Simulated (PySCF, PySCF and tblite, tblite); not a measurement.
**C4H6F3NS: a path driven as rotation about a bond, and NMR exchange**

How fast is rotation about a bond in C4H6F3NS (`CN(C)C(=S)C(F)(F)F`), and when do the exchanging lines merge?

Programs: PySCF 2.14.0 with density-fitted response routines of our own, and tblite 0.8.0. All values are computed, except where a source is named. Atoms count from 0 throughout.

## (1) The starting structure

15 atoms, charge 0, multiplicity 1; geometry from: force field or distance geometry start.

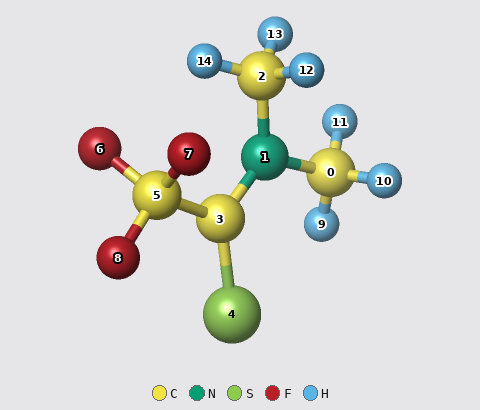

The starting geometry (carbon yellow, nitrogen teal, sulfur green, fluorine red, hydrogen blue), atoms numbered.

## (2) GFN2-xTB relaxation, start minimum

What the job is given:

```
{"job": {"xc": "GFN2-xTB", "basis": "xTB", "kind": "relax"}, "charge": 0, "multiplicity": 1}
C     -1.611100     0.875900    -0.706300
N     -0.500700     0.091600    -0.211000
C     -0.735600    -0.569600     1.085700
C      0.820600     0.249300    -0.710800
S      1.205900     1.208200    -2.033100
C      1.964900    -0.526700     0.003400
F      1.788200    -1.873200    -0.058000
F      2.051300    -0.206300     1.336300
F      3.217100    -0.295900    -0.500200
H     -1.541300     1.072300    -1.772000
H     -1.650400     1.826500    -0.164300
H     -2.558200     0.331400    -0.537600
H     -0.673500     0.186900     1.883600
H     -1.744300    -1.002300     1.081400
H     -0.037500    -1.360400     1.280900
```

Run with:

```
$ OMP_NUM_THREADS=1 python ens_run.py task.json out
```

This one command runs the whole study; its stages follow in the order run.

Log:

```text
step      E/eV     max force
  0    -870.24852    2.647
  1    -870.41552    0.926
  2    -870.46507    0.629
  3    -870.50200    0.487
  4    -870.52727    0.442
  5    -870.54475    0.315
  6    -870.56124    0.303
  7    -870.56809    0.191
  8    -870.57223    0.147
  9    -870.57576    0.154
 10    -870.57931    0.143
 11    -870.58236    0.149
 12    -870.58486    0.123
 13    -870.58697    0.119
 14    -870.58888    0.095
 15    -870.59035    0.082
 16    -870.59113    0.060
 17    -870.59145    0.055
 18    -870.59167    0.045
 19    -870.59197    0.041
 20    -870.59234    0.052
 21    -870.59270    0.050
 22    -870.59295    0.034
 23    -870.59312    0.033
 24    -870.59322    0.023
 25    -870.59328    0.017
 26    -870.59332    0.016
 27    -870.59335    0.016
 28    -870.59338    0.014
 29    -870.59340    0.010
 30    -870.59341    0.011
 31    -870.59343    0.015
 32    -870.59346    0.020
 33    -870.59349    0.016
 34    -870.59351    0.010
 35    -870.59352    0.009
 36    -870.59353    0.012
 37    -870.59355    0.015
 38    -870.59356    0.011
 39    -870.59357    0.006
 40    -870.59358    0.009
 41    -870.59359    0.011
 42    -870.59361    0.016
 43    -870.59364    0.017
 44    -870.59367    0.013
 45    -870.59370    0.016
 46    -870.59373    0.015
 47    -870.59376    0.012
 48    -870.59377    0.009
 49    -870.59379    0.010
 50    -870.59380    0.013
 51    -870.59383    0.018
 52    -870.59386    0.019
 53    -870.59390    0.015
 54    -870.59394    0.017
 55    -870.59398    0.019
 56    -870.59404    0.026
 57    -870.59411    0.024
 58    -870.59419    0.025
 59    -870.59428    0.029
 60    -870.59439    0.030
 61    -870.59454    0.038
 62    -870.59473    0.041
 63    -870.59493    0.049
 64    -870.59470    0.086
 65    -870.59530    0.055
 66    -870.59549    0.035
 67    -870.59577    0.027
 68    -870.59622    0.048
 69    -870.59643    0.054
 70    -870.59697    0.059
 71    -870.59761    0.050
 72    -870.59794    0.044
 73    -870.59810    0.061
 74    -870.59854    0.042
 75    -870.59889    0.043
 76    -870.59934    0.054
 77    -870.59971    0.051
 78    -870.60001    0.035
 79    -870.60017    0.017
 80    -870.60021    0.014
 81    -870.60021    0.023
 82    -870.60023    0.008
 83    -870.60024    0.008
 84    -870.60027    0.014
 85    -870.60031    0.022
 86    -870.60038    0.029
 87    -870.60049    0.028
 88    -870.60063    0.027
 89    -870.60082    0.034
 90    -870.60103    0.034
 91    -870.60120    0.034
 92    -870.60135    0.037
 93    -870.60148    0.038
 94    -870.60161    0.030
 95    -870.60176    0.025
 96    -870.60188    0.022
 97    -870.60194    0.023
 98    -870.60204    0.022
 99    -870.60210    0.022
100    -870.60215    0.014
101    -870.60219    0.016
102    -870.60223    0.015
103    -870.60228    0.016
104    -870.60232    0.015
105    -870.60234    0.012
106    -870.60235    0.013
107    -870.60237    0.012
108    -870.60240    0.015
109    -870.60245    0.018
110    -870.60250    0.020
111    -870.60254    0.019
112    -870.60258    0.015
113    -870.60261    0.012
114    -870.60264    0.015
115    -870.60268    0.015
116    -870.60271    0.017
117    -870.60275    0.014
118    -870.60278    0.014
119    -870.60281    0.016
120    -870.60284    0.016
121    -870.60286    0.014
122    -870.60288    0.010
123    -870.60290    0.009
124    -870.60291    0.010
125    -870.60294    0.015
126    -870.60297    0.014
127    -870.60300    0.014
128    -870.60303    0.014
129    -870.60306    0.015
130    -870.60310    0.023
131    -870.60314    0.022
132    -870.60319    0.014
133    -870.60323    0.011
134    -870.60325    0.018
135    -870.60327    0.011
136    -870.60328    0.009
137    -870.60329    0.008
138    -870.60330    0.010
139    -870.60331    0.008
140    -870.60331    0.007
141    -870.60332    0.005
142    -870.60332    0.004
143    -870.60332    0.004
144    -870.60332    0.004
145    -870.60332    0.003
```

Run time: 0.85 s. Hardware: 1 thread of INTEL XEON PLATINUM 8581C at 2.30GHz, shared host.

Relaxing gained 0.355 eV and moved the atoms by 0.29 Å on average (rms).

## (3) Relaxed scan, rotation

What the job is given:

```
{"job": {"xc": "GFN2-xTB", "basis": "xTB", "coordinate": [["t", [4, 3, 1, 0], 0.25], ["t", [4, 3, 1, 2], 0.25], ["t", [5, 3, 1, 0], 0.25], ["t", [5, 3, 1, 2], 0.25]], "kind": "drive"}, "charge": 0, "multiplicity": 1}
C     -1.556277     0.868838    -0.693145
N     -0.438581     0.152341    -0.127769
C     -0.712397    -0.509952     1.128451
C      0.760216     0.198730    -0.720191
S      1.088208     0.943994    -2.144588
C      1.908820    -0.506080    -0.015470
F      1.741185    -1.845163     0.022678
F      2.040906    -0.112809     1.268479
F      3.079642    -0.289469    -0.596497
H     -1.210543     1.476798    -1.526362
H     -2.000283     1.510282     0.068694
H     -2.309015     0.165135    -1.053004
H     -0.517143     0.160071     1.970410
H     -1.763247    -0.794799     1.142765
H     -0.115905    -1.409927     1.253636
```

Log:

```text
point  coordinate     E/eV
  0    102.400     -870.57119
  1    116.800     -870.47503
  2    131.200     -870.33216
  3    145.700     -870.09615
  4    161.000     -869.83066
  5    177.800     -869.68152
  6    194.600     -869.78610
  7    210.100     -870.01737
  8    225.100     -870.27241
  9    239.400     -870.46140
 10    253.600     -870.56787
 11    268.000     -870.60032
```

It took 3.2 s on 1 thread of INTEL XEON PLATINUM 8581C at 2.30GHz, shared host.

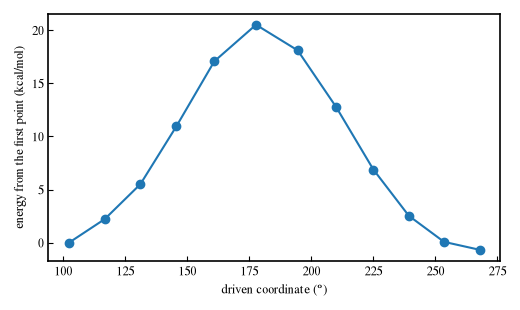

Energy along the scan.

## (4) Nudged elastic band, leg 1

Changed since step 3:

```diff
@@ -1,2 +1,2 @@
-{"job": {"xc": "GFN2-xTB", "basis": "xTB", "coordinate": [["t", [4, 3, 1, 0], 0.25], ["t", [4, 3, 1, 2], 0.25], ["t", [5, 3, 1, 0], 0.25], ["t", [5, 3, 1, 2], 0.25]], "kind": "drive"}, "charge": 0, "multiplicity": 1}
+{"job": {"xc": "GFN2-xTB", "basis": "xTB", "kind": "neb"}, "charge": 0, "multiplicity": 1}
 C     -1.556277     0.868838    -0.693145
```

Log:

```text
image   E - E0 / eV
  0       0.0000
  1       0.0973
  2       0.4782
  3       0.9201
  4       0.4953
  5       0.1299
  6       0.0001
```

It took 2.6 s on 1 thread of INTEL XEON PLATINUM 8581C at 2.30GHz, shared host; peak memory 0.2 GiB.

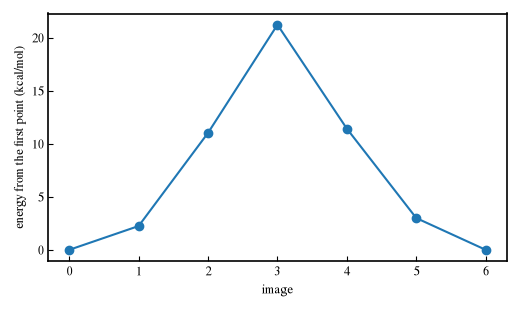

Energy along the band.

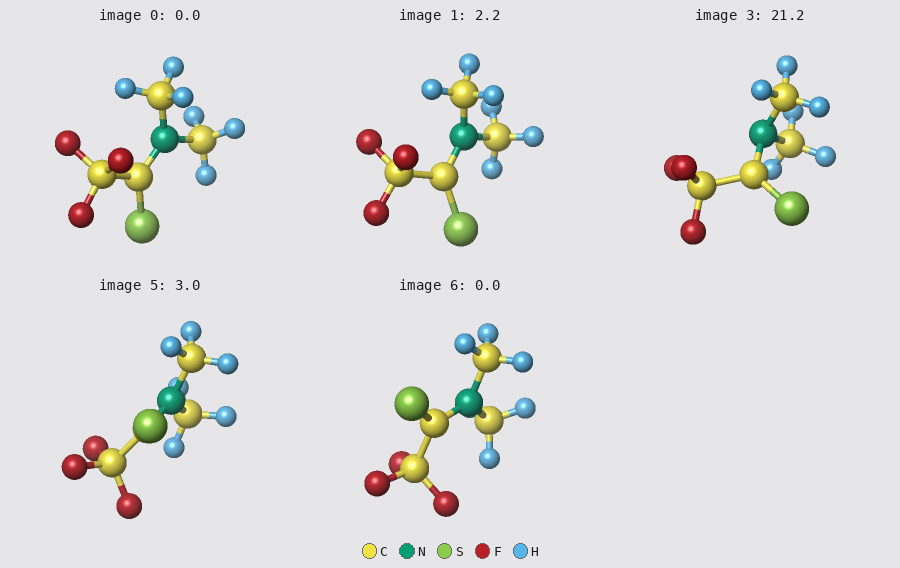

Images along the band, with energies in kcal/mol.

## (5) Saddle search, leg 1

What the job is given:

```
{"job": {"xc": "GFN2-xTB", "basis": "xTB", "kind": "saddle"}, "charge": 0, "multiplicity": 1}
C     -1.390769     0.349947    -0.922287
N     -0.437030    -0.183941     0.042739
C     -0.918027    -0.076305     1.414790
C      0.836880     0.376377    -0.118768
S      1.257250     1.926512     0.078882
C      1.906617    -0.646080    -0.486432
F      1.396718    -1.710677    -1.112863
F      2.528393    -1.105159     0.614573
F      2.853246    -0.140347    -1.282245
H     -1.005213     0.187415    -1.927245
H     -1.577990     1.420648    -0.774738
H     -2.322066    -0.200272    -0.809801
H     -1.075814     0.964624     1.722708
H     -1.857644    -0.620401     1.479157
H     -0.194550    -0.542343     2.081530
```

Log:

```text
step      E/eV     max force
  0    -869.68326   0.0131
  1    -869.68656   0.1522
  2    -869.68483   0.0392
  3    -869.68391   0.0130
  4    -869.68454   0.0159
  5    -869.68519   0.0164
  6    -869.68584   0.0136
  7    -869.68674   0.0189
  8    -869.68765   0.0214
  9    -869.68856   0.0221
 10    -869.68946   0.0220
 11    -869.69070   0.0214
 12    -869.69229   0.0554
 13    -869.69138   0.0144
 14    -869.69231   0.0206
 15    -869.69322   0.0244
 16    -869.69411   0.0166
 17    -869.69526   0.0351
 18    -869.69634   0.0423
 19    -869.69737   0.0425
 20    -869.69830   0.0422
 21    -869.69945   0.0415
 22    -869.70023   0.1250
 23    -869.70005   0.0166
 24    -869.70067   0.0400
 25    -869.70034   0.0065
 26    -869.70070   0.0082
 27    -869.70100   0.0154
 28    -869.70127   0.0157
 29    -869.70149   0.0159
 30    -869.70172   0.0255
 31    -869.70187   0.0167
 32    -869.70192   0.0144
 33    -869.70193   0.0036
lowest wavenumbers (cm-1): -151.2 25.2 136.8 141.6 193.2 200.3
```

Run time: 7.4 s. Hardware: 1 thread of INTEL XEON PLATINUM 8581C at 2.30GHz, shared host; peak memory 0.2 GiB.

Point group Cs; 1 imaginary mode, 151i cm⁻¹, carried by C0, C2, S4. Steps downhill from it reached both ends.

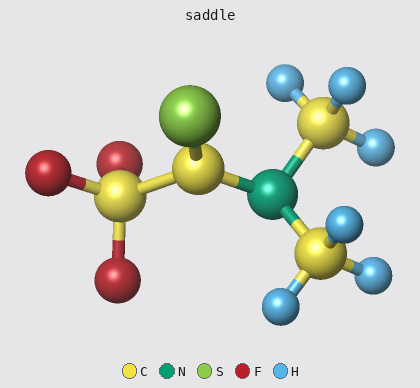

The saddle point.

## (6) Saddle search, other pyramid

What the job is given:

```
{"job": {"xc": "GFN2-xTB", "basis": "xTB", "kind": "saddle"}, "charge": 0, "multiplicity": 1}
C     -0.396809    -1.077598     1.230738
N     -0.416890    -0.184164     0.078589
C     -0.949097    -0.831220    -1.114786
C      0.836258     0.400839    -0.154948
S      1.217058     1.970512    -0.079673
C      1.892621    -0.635964    -0.512004
F      1.543497    -1.322544    -1.611156
F      2.040281    -1.534180     0.474432
F      3.096045    -0.112191    -0.745496
H     -0.041981    -0.525526     2.099186
H      0.244885    -1.952484     1.069415
H     -1.417388    -1.405389     1.414926
H     -0.343491    -1.690035    -1.429269
H     -1.960100    -1.163275    -0.889898
H     -0.989029    -0.103051    -1.922910
```

Log:

```text
step      E/eV     max force
  0    -869.23047   0.9753
  1    -869.47153   0.4814
  2    -869.56998   0.2896
  3    -869.60773   0.1780
  4    -869.61088   0.3199
  5    -869.61571   0.1456
  6    -869.61934   0.0504
  7    -869.61966   0.1593
  8    -869.62012   0.0205
  9    -869.62045   0.0516
 10    -869.62033   0.0062
 11    -869.62052   0.0091
 12    -869.62072   0.0199
 13    -869.62094   0.0206
 14    -869.62117   0.0206
 15    -869.62140   0.0206
 16    -869.62166   0.0121
 17    -869.62198   0.0326
 18    -869.62180   0.0055
 19    -869.62200   0.0110
 20    -869.62220   0.0128
 21    -869.62240   0.0081
 22    -869.62268   0.0206
 23    -869.62296   0.0251
 24    -869.62325   0.0266
 25    -869.62355   0.0275
 26    -869.62387   0.0150
 27    -869.62426   0.0412
 28    -869.62405   0.0060
 29    -869.62430   0.0136
 30    -869.62455   0.0165
 31    -869.62482   0.0100
 32    -869.62517   0.0263
 33    -869.62497   0.0052
 34    -869.62518   0.0093
 35    -869.62540   0.0106
 36    -869.62562   0.0071
 37    -869.62594   0.0167
 38    -869.62626   0.0198
 39    -869.62661   0.0212
 40    -869.62696   0.0209
 41    -869.62733   0.0122
 42    -869.62781   0.0317
 43    -869.62753   0.0060
 44    -869.62782   0.0114
 45    -869.62811   0.0130
 46    -869.62840   0.0082
 47    -869.62880   0.0198
 48    -869.62920   0.0239
 49    -869.62959   0.0242
 50    -869.62996   0.0237
 51    -869.63045   0.0233
 52    -869.63090   0.0713
 53    -869.63072   0.0088
 54    -869.63102   0.0222
 55    -869.63129   0.0264
 56    -869.63153   0.0149
 57    -869.63169   0.0434
 58    -869.63163   0.0054
 59    -869.63173   0.0137
 60    -869.63180   0.0157
 61    -869.63184   0.0067
 62    -869.63184   0.0022
lowest wavenumbers (cm-1): -144.7 22.6 149.5 167.2 183.5 195.0
```

It took 13 s on 1 thread of INTEL XEON PLATINUM 8581C at 2.30GHz, shared host; peak memory 0.2 GiB.

Point group Cs; 1 imaginary mode, 145i cm⁻¹, carried by C2, C0, S4. Steps downhill from it reached both ends.

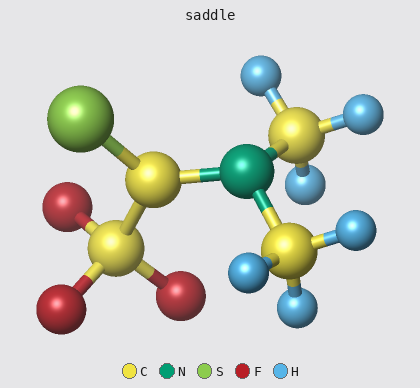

The saddle point.

[end of part 1 of 2]

Hardware used for the timed runs behind this: one thread of Intel Xeon Platinum 8581C. The machines were shared with other jobs.
